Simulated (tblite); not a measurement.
# C3H7AlF− (SMILES C=C[CH2][AlH2-][F]) at GFN1-xTB

Aim: the vertical singlet–triplet gap of C3H7AlF− at GFN1-xTB, from 2 runs. The job is set up through a Python script.

Program for the calculation: tblite 0.8.0.

3 further runs of the same task are left out: 3 set aside as unsound or not needed.

## (1) The molecule

The species is C3H7AlF− (12 atoms), meant as a singlet with charge -1. SMILES: `C=C[CH2][AlH2-][F]`. The shape comes from GFN2-xTB, which is rough for such elements, and wasn't checked as a minimum. This is one conformer, not always the lowest.

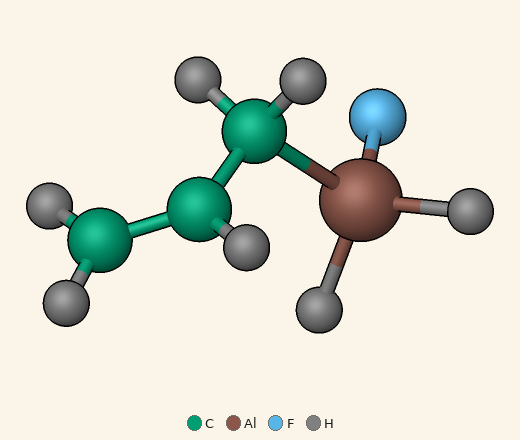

The structure, seen from a chosen angle (carbon teal, aluminium brown, fluorine blue, hydrogen grey).

## (2) Energy and gradient at GFN1-xTB

The input, xtb_job.py:

```python
"""GFN1-xTB energy and gradient"""
import json
import numpy as np
from tblite.interface import Calculator

symbols = ["C", "C", "C", "Al", "F", "H", "H", "H", "H", "H", "H", "H"]
numbers = np.array([6, 6, 6, 13, 9, 1, 1, 1, 1, 1, 1, 1])
positions = np.array([  # bohr
    [-1.487422, 0.739563, 3.627896],
    [0.260196, -0.307553, 2.148146],
    [1.359393, 0.791965, -0.130504],
    [-0.038702, -0.896694, -3.424051],
    [0.220380, 1.216606, -5.808583],
    [-2.326499, -0.252089, 5.203625],
    [-2.217197, 2.607822, 3.254543],
    [0.901702, -2.206577, 2.603816],
    [3.404871, 0.421617, -0.178201],
    [1.102466, 2.852504, -0.138611],
    [-2.917964, -1.703588, -3.118218],
    [1.738794, -3.263576, -4.039857],
])

calculator = Calculator("GFN1-xTB", numbers, positions, charge=-1, uhf=0)
calculator.set("accuracy", 0.1)
calculator.add("spin-polarization", 1.0)
wfn = calculator.singlepoint()

print(f"E(total): {wfn.get('energy') * 2625.4996:.8f} kJ/mol")
eps = np.atleast_2d(wfn.get("orbital-energies")) * 27.211386
occ = np.atleast_2d(wfn.get("orbital-occupations"))
filled = occ.sum(axis=0) if eps.shape[0] == 1 else occ[0]
homo = np.nonzero(filled > 0.5)[0].max()
print(f"HOMO {eps[0, homo]:.4f} eV")
if homo + 1 < eps.shape[1]:
    print(f"LUMO {eps[0, homo + 1]:.4f} eV, gap {eps[0, homo + 1] - eps[0, homo]:.4f} eV")
mu = wfn.get("dipole") * 2.541746
print(f"Dipole moment: {np.linalg.norm(mu):.4f} D, components " + " ".join(f"{c:.4f}" for c in mu))
q = wfn.get("charges")
g = wfn.get("gradient")
print("atom     charge      dE/dx        dE/dy        dE/dz   (Eh/bohr)")
for i, s in enumerate(symbols):
    print(f"{s:<2}{i + 1:<3} {q[i]:9.4f} {g[i, 0]:12.7f} {g[i, 1]:12.7f} {g[i, 2]:12.7f}")
print(f"gradient norm {np.linalg.norm(g):.6f} Eh/bohr")
out = {k: np.asarray(wfn.get(k)).tolist() for k in ("energy", "gradient", "charges", "dipole", "orbital-energies", "orbital-occupations")}
out.update(symbols=symbols, positions=(positions * 0.529177210903).tolist())
json.dump(out, open("results.json", "w"))
```

Run with:

```console
$ python xtb_job.py
```

The log of the run:

```text
------------------------------------------------------------
  cycle        total energy    energy error   density error
------------------------------------------------------------
      1     -16.77062016735  -1.6932657E+01   3.9601960E-01
      2     -16.82250881148  -5.1888644E-02   2.4213644E-01
      3     -16.82219473979   3.1407169E-04   3.8331240E-02
      4     -16.82672331937  -4.5285796E-03   9.9076840E-03
      5     -16.82707172143  -3.4840206E-04   1.8015311E-03
      6     -16.82707455039  -2.8289551E-06   5.6459858E-04
      7     -16.82707508661  -5.3622270E-07   4.4603094E-05
      8     -16.82707508976  -3.1452885E-09   1.5251810E-05
      9     -16.82707508985  -9.4498631E-11   3.8344835E-06
     10     -16.82707508986  -3.6379788E-12   8.1512515E-07
------------------------------------------------------------

 total:                                   0.010 sec
E(total): -44179.47891759 kJ/mol
HOMO -5.6185 eV
LUMO -1.5285 eV, gap 4.0900 eV
Dipole moment: 7.1352 D, components 0.9162 0.8756 7.0217
atom     charge      dE/dx        dE/dy        dE/dz   (Eh/bohr)
C 1     -0.1909    0.0052227   -0.0014874   -0.0016140
C 2      0.0147   -0.0035280    0.0035035    0.0031124
C 3     -0.1943   -0.0016560   -0.0045174    0.0033845
Al4      0.2391    0.0021280    0.0134167   -0.0092669
F 5     -0.4319   -0.0010529   -0.0060481    0.0054808
H 6     -0.0164   -0.0000010    0.0009194   -0.0027842
H 7     -0.0001    0.0016519   -0.0036427   -0.0001901
H 8     -0.0125   -0.0016617    0.0035832   -0.0023418
H 9      0.0022   -0.0007660    0.0000622   -0.0001662
H 10     0.0046   -0.0002034   -0.0012423    0.0001100
H 11    -0.2011   -0.0008630   -0.0024423    0.0021017
H 12    -0.2134    0.0007294   -0.0021049    0.0021738
gradient norm 0.022539 Eh/bohr
```

Wall time 0.16 s (1 thread of Intel Xeon at 2.70GHz, shared host).

## (3) The triplet at the same level

The input, calc.py:

```python
import json
import numpy as np
from tblite.interface import Calculator
from tblite.interface import symbols_to_numbers

geometry = """
C     -0.787110     0.391360     1.919800
C      0.137690    -0.162750     1.136750
C      0.719360     0.419090    -0.069060
Al    -0.020480    -0.474510    -1.811930
F      0.116620     0.643800    -3.073770
H     -1.231130    -0.133400     2.753640
H     -1.173290     1.380000     1.722230
H      0.477160    -1.167670     1.377880
H      1.801780     0.223110    -0.094300
H      0.583400     1.509480    -0.073350
H     -1.544120    -0.901500    -1.650090
H      0.920130    -1.727010    -2.137800
"""
lines = [l.split() for l in geometry.strip().splitlines()]
symbols = [l[0] for l in lines]
numbers = np.array(symbols_to_numbers(symbols))
positions = np.array([l[1:4] for l in lines], float) / 0.529177210903

calc = Calculator("GFN1-xTB", numbers, positions, charge=-1, uhf=2)
calc.set("verbosity", 0)
calc.set("accuracy", 0.1)
calc.add("spin-polarization", 1.0)
wfn = calc.singlepoint()

print(f"E(total): {wfn.get('energy'):.8f} Eh")
eps = np.atleast_2d(wfn.get("orbital-energies")) * 27.211386
occ = np.atleast_2d(wfn.get("orbital-occupations"))
filled = occ.sum(axis=0) if eps.shape[0] == 1 else occ[0]
homo = np.nonzero(filled > 0.5)[0].max()
print("  MO   occupation   energy/eV")
for i in range(max(0, homo - 4), min(eps.shape[1], homo + 5)):
    print(f"{i + 1:4d} {filled[i]:10.4f} {eps[0, i]:12.4f}")
mu = wfn.get("dipole") * 2.541746
print(f"Dipole moment: {np.linalg.norm(mu):.4f} D, components " + " ".join(f"{c:.4f}" for c in mu))
q = wfn.get("charges")
g = wfn.get("gradient")
print("atom     charge      dE/dx        dE/dy        dE/dz   (Eh/bohr)")
for i, s in enumerate(symbols):
    print(f"{s:<2}{i + 1:<3} {q[i]:9.4f} {g[i, 0]:12.7f} {g[i, 1]:12.7f} {g[i, 2]:12.7f}")
print(f"gradient norm {np.linalg.norm(g):.6f} Eh/bohr")
out = {k: np.asarray(wfn.get(k)).tolist() for k in ("energy", "gradient", "charges", "dipole", "orbital-energies", "orbital-occupations")}
out.update(symbols=symbols, positions=(positions * 0.529177210903).tolist())
json.dump(out, open("results.json", "w"))
```

Run with:

```console
$ python calc.py
```

The log of the run:

```text
E(total): -16.67646595 Eh
  MO   occupation   energy/eV
  12     1.0000      -7.9361
  13     1.0000      -7.5007
  14     1.0000      -6.7825
  15     1.0000      -5.9591
  16     1.0000      -1.3631
  17     0.0000       1.2790
  18     0.0000       1.3558
  19     0.0000       1.6572
  20     0.0000       1.7891
Dipole moment: 5.3881 D, components 1.1683 1.1197 5.1394
atom     charge      dE/dx        dE/dy        dE/dz   (Eh/bohr)
C 1     -0.1518    0.1195913   -0.0742301   -0.0924657
C 2     -0.1681   -0.1192979    0.0829691    0.0903744
C 3     -0.0661   -0.0049670   -0.0124983   -0.0113006
Al4      0.2494    0.0038505    0.0104765   -0.0036307
F 5     -0.4290   -0.0014984   -0.0076735    0.0086743
H 6     -0.0249    0.0004400    0.0013798   -0.0029587
H 7     -0.0154    0.0025439   -0.0052960   -0.0004261
H 8     -0.0207   -0.0018206    0.0047889   -0.0016121
H 9      0.0006   -0.0004344    0.0018276    0.0068785
H 10     0.0080    0.0023100   -0.0001501    0.0052065
H 11    -0.1858    0.0000967   -0.0013563    0.0006724
H 12    -0.1962   -0.0008141   -0.0002376    0.0005878
gradient norm 0.241639 Eh/bohr
```

Run time: 0.16 s. Hardware: 1 thread of Intel Xeon at 2.70GHz, shared host.

## (4) Results

At GFN1-xTB:

| quantity | value |
| --- | --- |
| singlet: total energy | -16.82708 Eh |
| singlet: HOMO energy | -5.62 eV |
| singlet: LUMO energy | -1.53 eV |
| singlet: HOMO–LUMO gap | 4.09 eV |
| singlet: largest force on an atom | 0.846 eV/Å |
| triplet: total energy | -16.67647 Eh |
| triplet: HOMO energy (as the program lists it) | -1.36 eV |
| triplet: LUMO energy (as the program lists it) | 1.28 eV |
| triplet: largest force on an atom | 8.800 eV/Å |
| vertical energy of the triplet above the singlet | 4.098 eV |

**Reading.** At this shape the triplet lies 4.10 eV (395 kJ/mol) above the singlet. For an anion a state so high probably lies above electron detachment. The largest force (singlet) is 0.85 eV/Å: the shape isn't a stationary point for this species at this level. Mulliken charges (singlet) run from -0.43 on F5 to +0.24 on Al4. Mulliken charges (triplet) run from -0.43 on F5 to +0.25 on Al4.
